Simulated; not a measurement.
## BaVSiH, from a guessed structure to a relaxed one

Starting from a made-up structure for BaVSiH, the aim is the relaxed cell, its shortest contacts and, where a second run follows, its electronic structure.

Main program and level: unnamed code; DFT, PBE, plane-wave PAW, files of the set soft_1, scalar-relativistic, ferromagnetic start, cell and ions relaxed at zero pressure; PAW set soft_1, in the first sound run; inputs show where later runs differ.

## 1. Starting point

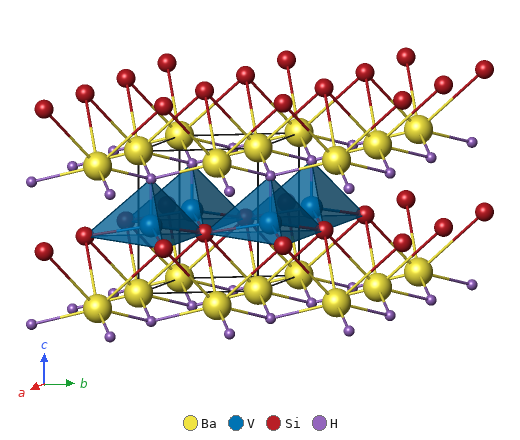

Start, viewed slightly off an axis; barium yellow, vanadium blue, silicon red, hydrogen purple. 2×2×1 cells are drawn. Some periodic images of atoms are drawn too.

## 2. Relaxation of the guess

The guessed cell has no reason to be at equilibrium. It is relaxed with the atoms, within the space group of the guess.

The input, input.yaml:

```yaml
crystal:
  lattice:
    - [4.224, 0.0, 0.0]
    - [-2.112, 3.658091306, 0.0]
    - [0.0, 0.0, 4.999]
  atoms:
    - { symbol: Ba, position: [0.0, 0.0, 0.0041] }
    - { symbol: V, position: [0.666666667, 0.333333333, 0.5421], spin: 2.0 }
    - { symbol: Si, position: [0.333333333, 0.666666667, 0.4472] }
    - { symbol: H, position: [0.666666667, 0.333333333, 0.8709] }
magnetization:
  spin_polarized: true
kpoints:
  mp_grid: { grid: [7, 7, 6] }
scf:
  occupations: { method: fermi_dirac, width: 0.05 }
hamiltonian:
  xc: pbe
  pseudopotentials: { kind: paw, paw: { folder: soft_1 } }
relax:
  f_tol: 0.015
  max_steps: 70
  cell: {}
output:
  forces: true
  stress: true
```

Command:

```console
> dft run input.yaml --threads 4 --pin off --max-ram 8192MiB --backend cpu --events-out ev --progress --plain --runs-dir out
```

Numbers of over 12 decimals in the logs are rounded to 6 here.

The program printed:

```text
Engine: dft, aarch64-unknown-linux-gnu
Pseudopotentials: kind: paw
Pseudopotential: Ba, paw, valence charge 10, recommended cutoff 420 eV (normal), soft_1/Ba.paw
Pseudopotential: V, paw, valence charge 13, recommended cutoff 420 eV (normal), soft_1/V.paw
Pseudopotential: Si, paw, valence charge 4, recommended cutoff 420 eV (normal), soft_1/Si.paw
Pseudopotential: H, paw, valence charge 1, recommended cutoff 420 eV (normal), soft_1/H.paw
Functional definition: PBE
  parameter kappa = 0.804
  parameter beta = 0.066725
  exchange = pbe_x(kappa = kappa, mu = beta*pi^2/3)
  correlation = pbe_c(beta = beta)
Crystal: 4 atoms, lattice volume = 77.243 Å³
Basis set: ecut = 420 eV, 1487 PW (Γ), exchange–correlation on 60×60×72 points (8 copies of the dense FFT grid, shifted against one another)
Bands: 19, of which v1, the nominal top of the filled ones, is band 14 counted from 1 (13 counted from 0)
Symmetry: 6 space group operations
Space group: P3m1 (ITA 156), of the structure as read, at distance tolerance 4.3e-5 Å
Magnetic group: BNS 156.49 (UNI 1279), of the structure as read, at distance tolerance 4.3e-5 Å
k-points: 40 of 294 (time reversal used)
Non-local potential: Ba, projectors of the file, l = 0: 3, l = 1: 2, l = 2: 2, l = 3: 2
Non-local potential: V, projectors of the file, l = 0: 3, l = 1: 2, l = 2: 3, l = 3: 1
Non-local potential: Si, projectors of the file, l = 0: 2, l = 1: 2, l = 2: 1
Non-local potential: H, projectors of the file, l = 0: 2, l = 1: 1
PAW form: soft (Blöchl's): semilocal exchange-correlation on the pseudo side does not see the compensation charge
PAW one-centre angular grid: Ba, 194 points (default); XC on 64 Gauss nodes
PAW one-centre angular grid: V, 590 points (default); XC on 64 Gauss nodes
PAW one-centre angular grid: Si, 110 points (default); XC on 64 Gauss nodes
PAW one-centre angular grid: H, 110 points (default); XC on 64 Gauss nodes
Initial density: superposition of atomic densities (chi_scale 0.1, normalization cell, long waves kept (reshape's long-wave potential 0.03 eV rms))
Starting moments: Σ|m| = 2 μB on 1 of 4 sites
Initial wavefunctions: pseudopotential atomic-orbital guess
Functional: x = pbe(κ = 0.804, μ = 0.219515), c = pbe(β = 0.066725)
SCF iter   1: F=—  HF=-9515.644431 eV  |F-HF|=—  |Δ(HF+E_count)|=         —  Δρ=5.67e-2 (↑5.67e-2 ↓3.17e-2)  dr2=7.07e0  dr2_m=2.00e-1  M=1.991 μB ∫|m|=2.127 μB  β_m=0.30  ethr=3.10e-3  ⟨swp⟩=7.0  Hψ=8545  notcnv=0
Mixer restart at iter 1: flushing history
preconditioner: auto → Kerker (q_TF=auto, 2.304 Å⁻¹)  [metal: Δε(μ)=0.108 eV  Ē_g=8.405 eV  σ=0.050 eV  W_gap=0.46  n_scr=20 (ndim 8)  ℏωp=17.9 eV  f_vac=0.000  D(μ)=1.15/eV (n_scr^D=2)]
spin=Collinear: Kerker preconditioning applied to the charge; magnetization (m = ρ↑ − ρ↓) channel mixes plain (no charge-response kernel on spin).
SCF iter   2: F=—  HF=-9513.954825 eV  |F-HF|=—  |Δ(HF+E_count)|=    1.69e0  Δρ=2.19e-2 (↑2.19e-2 ↓1.91e-2)  dr2=1.46e0  dr2_m=2.94e-2  M=1.997 μB ∫|m|=2.194 μB  β_m=0.39  ethr=3.10e-3  ⟨swp⟩=3.0  Hψ=4348  notcnv=0
SCF iter   3: F=—  HF=-9513.547111 eV  |F-HF|=—  |Δ(HF+E_count)|=   4.08e-1  Δρ=1.28e-2 (↑1.28e-2 ↓9.54e-3)  dr2=2.81e-1  dr2_m=2.01e-2  M=1.999 μB ∫|m|=2.290 μB  β_m=0.69  ethr=3.10e-3  ⟨swp⟩=2.5  Hψ=2781  notcnv=0
SCF iter   4: F=—  HF=-9513.969209 eV  |F-HF|=—  |Δ(HF+E_count)|=         —  Δρ=5.88e-3 (↑5.88e-3 ↓2.54e-3)  dr2=7.26e-2  dr2_m=6.12e-3  M=2.000 μB ∫|m|=2.446 μB  β_m=0.69  ethr=1.00e-3  ⟨swp⟩=2.9  Hψ=3656  notcnv=0
Mixer restart at iter 4: flushing history
SCF iter   5: F=—  HF=-9513.990897 eV  |F-HF|=—  |Δ(HF+E_count)|=   2.17e-2  Δρ=2.00e-3 (↑2.00e-3 ↓1.62e-3)  dr2=1.78e-2  dr2_m=4.23e-4  M=2.000 μB ∫|m|=2.470 μB  β_m=0.85  ethr=2.59e-4  ⟨swp⟩=2.5  Hψ=2485  notcnv=0
SCF iter   6: F=—  HF=-9513.989564 eV  |F-HF|=—  |Δ(HF+E_count)|=   1.33e-3  Δρ=1.37e-3 (↑1.37e-3 ↓6.87e-4)  dr2=5.42e-3  dr2_m=1.84e-4  M=2.000 μB ∫|m|=2.496 μB  β_m=0.81  ethr=6.36e-5  ⟨swp⟩=2.0  Hψ=2384  notcnv=0
SCF iter   7: F=—  HF=-9513.988402 eV  |F-HF|=—  |Δ(HF+E_count)|=   1.16e-3  Δρ=1.30e-3 (↑1.30e-3 ↓4.36e-4)  dr2=2.69e-3  dr2_m=1.62e-4  M=2.000 μB ∫|m|=2.496 μB  β_m=0.91  ethr=1.94e-5  ⟨swp⟩=2.8  Hψ=2856  notcnv=0
SCF iter   8: F=—  HF=-9513.989308 eV  |F-HF|=—  |Δ(HF+E_count)|=   9.05e-4  Δρ=3.09e-4 (↑3.09e-4 ↓1.44e-4)  dr2=1.59e-4  dr2_m=1.20e-5  M=2.000 μB ∫|m|=2.498 μB  β_m=0.95  ethr=9.60e-6  ⟨swp⟩=2.0  Hψ=1990  notcnv=0
SCF iter   9: F=—  HF=-9513.989371 eV  |F-HF|=—  |Δ(HF+E_count)|=   6.37e-5  Δρ=6.19e-5 (↑6.03e-5 ↓6.19e-5)  dr2=3.07e-5  dr2_m=1.71e-7  M=2.000 μB ∫|m|=2.498 μB  β_m=0.98  ethr=5.69e-7  ⟨swp⟩=2.2  Hψ=2226  notcnv=0
SCF iter  10: F=—  HF=-9513.989405 eV  |F-HF|=—  |Δ(HF+E_count)|=   3.41e-5  Δρ=2.53e-5 (↑2.52e-5 ↓2.53e-5)  dr2=4.96e-6  dr2_m=1.28e-8  M=2.000 μB ∫|m|=2.498 μB  β_m=0.99  ethr=1.10e-7  ⟨swp⟩=2.2  Hψ=1899  notcnv=0
SCF iter  11: F=—  HF=-9513.989406 eV  |F-HF|=—  |Δ(HF+E_count)|=   4.31e-7  Δρ=6.70e-6 (↑6.03e-6 ↓6.70e-6)  dr2=2.11e-7  dr2_m=8.60e-10  M=2.000 μB ∫|m|=2.498 μB  β_m=0.95  ethr=1.77e-8  ⟨swp⟩=2.7  Hψ=2312  notcnv=0
SCF iter  12: F=-9513.989406 eV  HF=-9513.989406 eV  |F-HF|=6.22e-9  |Δ(HF+E_count)|=   6.08e-9  Δρ=2.46e-6 (↑2.46e-6 ↓2.22e-6)  dr2=2.21e-8  dr2_m=5.95e-10  M=2.000 μB ∫|m|=2.498 μB  ethr=3.57e-10  ⟨swp⟩=2.1  Hψ=5516  notcnv=0
SCF 1 converged in 12 iterations: F = -9513.989406 eV  dr2 = 2.21e-8
  greatest PAW one-centre occupation: 1.000 electrons in one spin orbital (limit 2), on the V atom at site 1 (counted from 0), in its partial waves of l = 0
relax step   1: F+E_penalty+E_count = -9513.98940584 eV  Δ(F+E_penalty+E_count) = +0.000e0 eV  max|allowed force component| = 1.542e0 eV/Å  Δτ_max = 0.0000 Å  P = +6.702 GPa  Ω = 77.243 Å³  (12 SCF iters, dr2 threshold 1.00e-7 eV, accepted)
Crystal: 4 atoms, lattice volume = 85.428 Å³
Basis set: ecut = 420 eV, 1691 PW (Γ), exchange–correlation on 60×60×72 points (8 copies of the dense FFT grid, shifted against one another)
Initial density: handed on by an earlier stage of this run
Starting moments: Σ|m| = 2 μB on 1 of 4 sites; this step starts from the density that it was given
Initial wavefunctions: those handed on with the density
iter 1 solved again at ethr=1.37e-3 eV; its pass at ethr=3.10e-3 eV (dr2=3.83e-1 eV) is discarded
SCF iter   1: F=—  HF=-9514.312271 eV  |F-HF|=—  |Δ(HF+E_count)|=         —  Δρ=1.16e-2 (↑1.16e-2 ↓6.41e-3)  dr2=3.81e-1  dr2_m=3.21e-2  M=2.000 μB ∫|m|=2.642 μB  β_m=0.30  ethr=1.37e-3  ⟨swp⟩=1.0  Hψ=10296  notcnv=0
[...]
relax step   4: F+E_penalty+E_count = -9514.27291602 eV  Δ(F+E_penalty+E_count) = -1.677e-2 eV  max|allowed force component| = 6.811e-2 eV/Å  Δτ_max = 0.0636 Å  P = -0.154 GPa  Ω = 85.645 Å³  energy of the carried Pulay correction = -2.916e-3 eV  (13 SCF iters, accepted)
[...]
relax step   5: F+E_penalty+E_count = -9514.27341835 eV  Δ(F+E_penalty+E_count) = -5.023e-4 eV  max|allowed force component| = 3.220e-2 eV/Å  Δτ_max = 0.0048 Å  P = +0.116 GPa  Ω = 85.130 Å³  energy of the carried Pulay correction = -2.746e-3 eV  (9 SCF iters, dr2 threshold 2.90e-7 eV, accepted)
[...]
relax step   6: F+E_penalty+E_count = -9514.27363973 eV  Δ(F+E_penalty+E_count) = -2.214e-4 eV  max|allowed force component| = 1.806e-2 eV/Å  Δτ_max = 0.0062 Å  P = +0.041 GPa  Ω = 85.243 Å³  energy of the carried Pulay correction = -2.783e-3 eV  (8 SCF iters, dr2 threshold 6.48e-8 eV, accepted)
[...]
relax step   7: F+E_penalty+E_count = -9514.27365857 eV  Δ(F+E_penalty+E_count) = -1.884e-5 eV  max|allowed force component| = 5.288e-3 eV/Å  Δτ_max = 0.0026 Å  P = +0.001 GPa  Ω = 85.290 Å³  energy of the carried Pulay correction = -2.799e-3 eV  (8 SCF iters, dr2 threshold 2.04e-8 eV, accepted)
Initial wavefunctions: pseudopotential atomic-orbital guess (no wavefunctions were taken with the density)
iter 1 solved again at ethr=3.49e-7 eV; its pass at ethr=3.10e-3 eV (dr2=9.77e-5 eV) is discarded
SCF iter   1: F=—  HF=-9514.272061 eV  |F-HF|=—  |Δ(HF+E_count)|=         —  Δρ=4.41e-4 (↑4.41e-4 ↓3.11e-4)  dr2=1.49e-5  dr2_m=5.14e-6  M=2.000 μB ∫|m|=2.622 μB  β_m=0.65  ethr=3.49e-7  ⟨swp⟩=3.0  Hψ=12423  notcnv=0
preconditioner: auto → none  [metal: Δε(μ)=0.057 eV  Ē_g=7.814 eV  σ=0.050 eV  W_gap=0.27  n_scr=8 (ndim 8)  ℏωp=17.1 eV  f_vac=0.000  D(μ)=0.99/eV (n_scr^D=2)]
SCF iter   2: F=—  HF=-9514.276420 eV  |F-HF|=—  |Δ(HF+E_count)|=   4.36e-3  Δρ=1.60e-4 (↑1.60e-4 ↓1.09e-4)  dr2=6.11e-6  dr2_m=8.51e-7  M=2.000 μB ∫|m|=2.622 μB  β_m=0.50  ethr=5.34e-8  ⟨swp⟩=2.0  Hψ=2221  notcnv=0
SCF iter   3: F=—  HF=-9514.276826 eV  |F-HF|=—  |Δ(HF+E_count)|=   4.06e-4  Δρ=9.17e-5 (↑9.17e-5 ↓6.43e-5)  dr2=1.06e-6  dr2_m=2.25e-7  M=2.000 μB ∫|m|=2.622 μB  β_m=0.50  ethr=2.18e-8  ⟨swp⟩=2.0  Hψ=2585  notcnv=0
SCF iter   4: F=—  HF=-9514.277033 eV  |F-HF|=—  |Δ(HF+E_count)|=   2.07e-4  Δρ=1.22e-5 (↑1.22e-5 ↓7.77e-6)  dr2=9.40e-8  dr2_m=1.38e-8  M=2.000 μB ∫|m|=2.622 μB  β_m=0.50  ethr=3.79e-9  ⟨swp⟩=2.7  Hψ=2514  notcnv=0
SCF iter   5: F=—  HF=-9514.277036 eV  |F-HF|=—  |Δ(HF+E_count)|=   2.69e-6  Δρ=4.11e-6 (↑4.11e-6 ↓2.09e-6)  dr2=2.06e-8  dr2_m=4.02e-9  M=2.000 μB ∫|m|=2.622 μB  β_m=0.56  ethr=3.36e-10  ⟨swp⟩=2.0  Hψ=2004  notcnv=0
SCF iter   6: F=—  HF=-9514.277036 eV  |F-HF|=—  |Δ(HF+E_count)|=   1.68e-7  Δρ=2.59e-6 (↑2.59e-6 ↓7.45e-7)  dr2=9.32e-9  dr2_m=1.48e-9  M=2.000 μB ∫|m|=2.622 μB  β_m=0.75  ethr=7.34e-11  ⟨swp⟩=2.0  Hψ=1972  notcnv=0
SCF iter   7: F=—  HF=-9514.277036 eV  |F-HF|=—  |Δ(HF+E_count)|=   6.06e-8  Δρ=8.98e-7 (↑8.98e-7 ↓3.56e-7)  dr2=3.35e-9  dr2_m=1.15e-10  M=2.000 μB ∫|m|=2.622 μB  β_m=0.63  ethr=3.33e-11  ⟨swp⟩=2.0  Hψ=2585  notcnv=0
SCF iter   8: F=—  HF=-9514.277100 eV  |F-HF|=—  |Δ(HF+E_count)|=   6.37e-5  Δρ=1.14e-6 (↑1.13e-6 ↓1.14e-6)  dr2=2.65e-9  dr2_m=5.03e-10  M=2.000 μB ∫|m|=2.622 μB  β_m=0.81  ethr=1.20e-11  ⟨swp⟩=3.0  Hψ=2965  notcnv=0
SCF iter   9: F=—  HF=-9514.277100 eV  |F-HF|=—  |Δ(HF+E_count)|=   3.88e-9  Δρ=1.00e-6 (↑1.00e-6 ↓8.98e-7)  dr2=1.63e-9  dr2_m=3.86e-10  M=2.000 μB ∫|m|=2.622 μB  β_m=0.91  ethr=9.45e-12  ⟨swp⟩=1.9  Hψ=1682  notcnv=0
SCF iter  10: F=—  HF=-9514.277100 eV  |F-HF|=—  |Δ(HF+E_count)|=   6.98e-9  Δρ=4.99e-7 (↑4.10e-7 ↓4.99e-7)  dr2=3.69e-10  dr2_m=8.65e-11  M=2.000 μB ∫|m|=2.622 μB  β_m=0.91  ethr=5.80e-12  ⟨swp⟩=2.0  Hψ=2439  notcnv=0
SCF iter  11: F=—  HF=-9514.277100 eV  |F-HF|=—  |Δ(HF+E_count)|=   1.23e-9  Δρ=2.39e-7 (↑1.80e-7 ↓2.39e-7)  dr2=6.94e-11  dr2_m=1.95e-11  M=2.000 μB ∫|m|=2.622 μB  β_m=0.90  ethr=1.32e-12  ⟨swp⟩=2.0  Hψ=2228  notcnv=0
SCF iter  12: F=—  HF=-9514.277100 eV  |F-HF|=—  |Δ(HF+E_count)|=  2.66e-10  Δρ=1.48e-7 (↑1.48e-7 ↓1.44e-7)  dr2=3.76e-11  dr2_m=9.47e-12  M=2.000 μB ∫|m|=2.622 μB  β_m=0.94  ethr=1.00e-12  ⟨swp⟩=2.0  Hψ=1924  notcnv=0
SCF iter  13: F=-9514.277100 eV  HF=-9514.277100 eV  |F-HF|=3.64e-12  |Δ(HF+E_count)|=  1.47e-10  Δρ=4.59e-8 (↑4.59e-8 ↓3.76e-8)  dr2=6.90e-12  dr2_m=2.40e-13  M=2.000 μB ∫|m|=2.622 μB  ethr=1.00e-12  ⟨swp⟩=2.8  Hψ=5065  notcnv=0
SCF 8 converged in 13 iterations: F = -9514.277100 eV  dr2 = 6.90e-12
relax step   8: F+E_penalty+E_count = -9514.27709960 eV  Δ(F+E_penalty+E_count) = -3.441e-3 eV  max|allowed force component| = 6.277e-3 eV/Å  Δτ_max = 0.0000 Å  P = +0.029 GPa  Ω = 85.290 Å³  stress off target by 4.10e-2 GPa  SCF on the basis re-selected at this cell (its energy is not comparable with the rows above)  (13 SCF iters)
basis re-selected at this cell: Δ(F+E_penalty+E_count) = -3.441e-3 eV, ΔP = +0.028 GPa vs the last step (what re-selecting the basis moved, of the pressure what is left beyond the Pulay correction that the steps carried, after the strain that the cell walked since its last selection, with what the two solves' SCF thresholds leave and, on support functions, any second-order correction that the steps lacked; it is no m [...]
SCF converged after 13 iterations
Magnetization: 2.0000 μB (15.0000 up, 13.0000 down)
Absolute magnetization: 2.6229 μB (∫|ρ↑−ρ↓|, with the PAW one-centre terms)
Spin contamination: 0.1441 ħ² per cell (⟨S²⟩ above its minimum at these occupations)
Per-site moments (μB) at R_I (Å): [(0.00980937, 1.075515), (1.314430, 0.728973), (-0.130422, 1.040062), (-0.00997449, 0.728973)]
Free energy (F): -9514.277100 eV
Harris-Foulkes:  -9514.277100 eV  (|F-HF|=3.64e-12)
Internal energy: -9514.267911 eV  (E = F + TS)
E sigma→0 (E₀):  -9514.272505 eV
Entropy (-TS):   -0.009189 eV (-2.297 meV/atom)
Fermi energy:    8.231804 eV
--- Per-component energies (eV) ---
  E_band       = -285.554826
  E_kinetic    = 506.779186
  E_local      = -2021.399860  (includes V_loc(G=0)·N_el)
  E_nonlocal   = 200.713864
  E_hartree    = 808.625034
  E_xc         = -376.913644
  E_vxc        = -330.584589  (∫ρ·V_xc dr)
  E_paw        = -6834.297524  (= ΣΔE_a)
  E_vpaw       = -258.313483  (= ΣTr[D̂ρ^β])
  E_aug_tail   = 0.000112  (compensation charges beyond the density's cutoff)
  E_ewald      = -1797.775080
  E_smearing   = -0.009189  (= −TS)
  E_closure    = 0.000000  (closes the sum)
  Σ components = -9514.277100   (vs F -9514.277100, Δ=0.00e0)
--- Forces (eV/Å), atoms counted from 1 ---
  atom   1  Ba    -0.00000000     0.00000000     0.00133299
  atom   2  V      0.00000000     0.00000000    -0.00627696
  atom   3  Si    -0.00000000     0.00000000     0.00145882
  atom   4  H     -0.00000000     0.00000000     0.00348462
  max |Σ_I F_I| component: 5.32e-7 eV/Å
--- Stress (GPa, compression-positive) ---
        0.023270       0.000000      -0.000000
        0.000000       0.023270      -0.000000
       -0.000000      -0.000000       0.041038
  P = ⅓ Tr σ = 0.0292 GPa (0.292 kbar)
--- Relaxed structure (7 steps of the walk, 6 accepted, 1 SCFs on fresh bases) ---
  F+E_penalty+E_count = -9514.27709960 eV   max|allowed force component| = 6.277e-3 eV/Å   (the final SCF, on the basis selected at the relaxed cell)
  cell:  # Å, volume = 85.2905 Å³
    - [4.351137, 0, 3.8280579087155604e-17]
    - [-2.175568, 3.768195, -1.9140289543577802e-17]
    - [4.5304122832823905e-17, 0, 5.201930]
  atoms:
    - { symbol: Ba, position: [-1.0338383084955822e-17, -2.775557561562891e-17, -0.00306145] }
    - { symbol: V, position: [0.666667, 0.333333, 0.523028] }
    - { symbol: Si, position: [0.333333, 0.666667, 0.481585] }
    - { symbol: H, position: [0.666667, 0.333333, 0.862749] }
```

Wall time 34 s (4 threads of Arm Neoverse V1, shared host); peak memory 0.59 GiB; 2.1 min of CPU time.

Step by step:

```tsv
step	energy less that of the first step (eV)	largest force component (eV/Å)	pressure (GPa)	volume (Å³)
1	0.0000	1.5421	6.70	77.24
2	-0.2667	0.4435	0.34	85.43
3	-0.2575	0.3978	-0.78	86.44
4	-0.2835	0.0681	-0.15	85.65
5	-0.2840	0.0322	0.12	85.13
6	-0.2842	0.0181	0.04	85.24
7	-0.2843	0.0053	0.00	85.29
8*	-0.2877	0.0063	0.03	85.29
```

Relaxation steps marked * repeat the geometry before them on a plane-wave basis chosen anew for their cell, so energy and pressure can jump there. Relaxation step 3 was tried and not accepted.

Forces are held to the 6 operations that the run works with; a distortion that breaks them can't arise in this run.

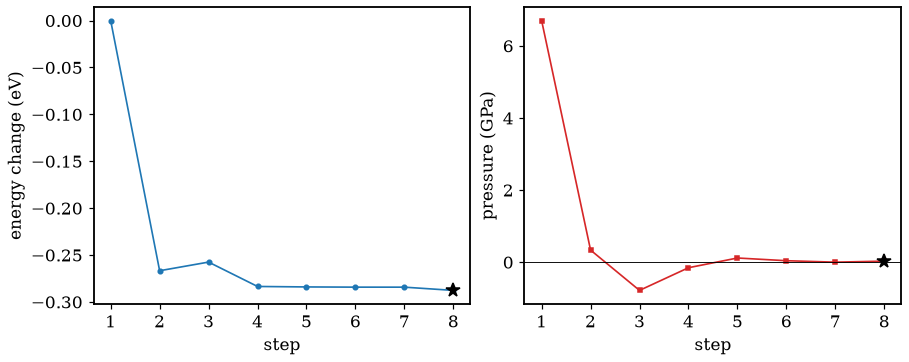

Energy and pressure along the relaxation. Stars mark steps on a basis chosen anew.

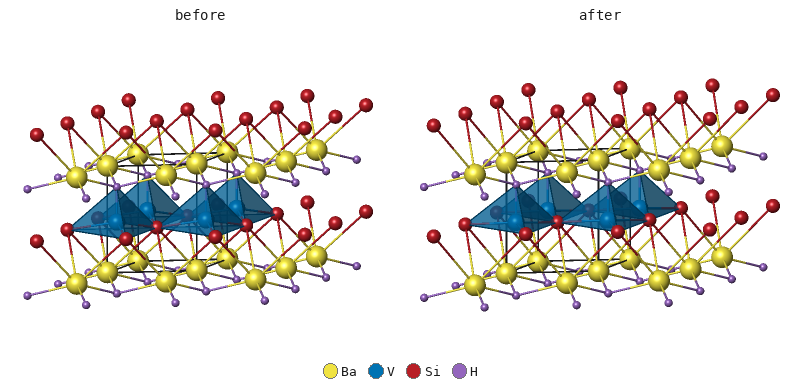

The structure before and after the relaxation, drawn at the same scale.

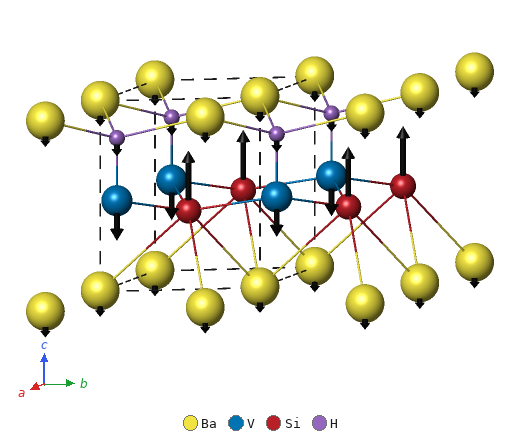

Displacements in the relaxation, exaggerated, measured against the changing cell; the longest in the cell stands for 0.18 Å. Bonds to atoms that aren't drawn are left out. 2×2×1 cells are drawn. Some periodic images of atoms are drawn too.

```tsv
conventional cell, symmetrised	before	after	change
a (Å)	4.224	4.351	+3.0 %
b (Å)	4.224	4.351	+3.0 %
c (Å)	4.999	5.202	+4.1 %
volume (Å³/atom)	19.31	21.32	+10.4 %
```

The atoms that moved most (Å, as changes of fractional coordinates times the final cell):

```tsv
atom	dx	dy	dz	length
Si3	0.000	0.000	0.179	0.179
V2	0.000	0.000	-0.099	0.099
H4	0.000	0.000	-0.042	0.042
Ba1	0.000	0.000	-0.037	0.037
```

Final coordinates:

```xyz
4
Lattice="4.3511 0.0000 0.0000 -2.1756 3.7682 0.0000 0.0000 0.0000 5.2019" Properties=species:S:1:pos:R:3 pbc="T T T"
Ba    0.0000    0.0000   -0.0159
V     2.1756    1.2561    2.7208
Si    0.0000    2.5121    2.5052
H     2.1756    1.2561    4.4880
```

Numbers from this step:

| Property | Result |
| --- | --- |
| free energy | -9514.2771 eV |
| energy at zero smearing | -9514.2725 eV |
| smearing term TS | 0.009189 eV |
| Fermi energy | 8.232 eV |
| gap by band count | 0.02464 eV |
| magnetization | 2.000 μB |
| absolute magnetization | 2.623 μB |
| site moments | 0.009809, 1.314, -0.1304, -0.009974 μB |
| electrons | 28 |
| symmetry operations | 6 |
| pressure | 0.02919 GPa |

Site moment by atom:

```tsv
atom	site moment (μB)
Ba1	0.01
V2	1.31
Si3	-0.13
H4	-0.01
```

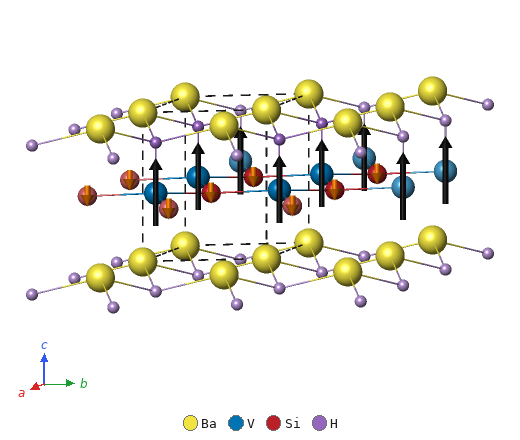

Site moment as arrows, the longest 1.31 μB. Up and down stand for the sign. Arrows give size and sign along the axis of quantisation, drawn up and down the page. Each arrow also spans its atom, so small moments look longer than they are. The two directions have two colours. 2×2×1 cells are drawn. Some periodic images of atoms are drawn too.

Shortest distances by pair of elements, guess and relaxed (not always the same contact):

```tsv
pair	guess (Å)	relaxed (Å)
H–V	1.644	1.767
Si–V	2.484	2.521
Ba–H	2.528	2.607
H–Si	3.230	3.200
Ba–V	3.359	3.520
```

The relaxation ends with a largest force component of 0.0063 eV/Å and a pressure of 0.03 GPa.

(Continued in part 2 of 2.)

[Logs are printed without paths, hosts, clocks, repeated set-up lines and the standing remarks that a program may print on its own settings, such as how far it seeks lower states.]

[Hosts, paths, dates, database ids (printed as entryN), source tags and the programs' standing remarks are cut or masked in the printed files.]
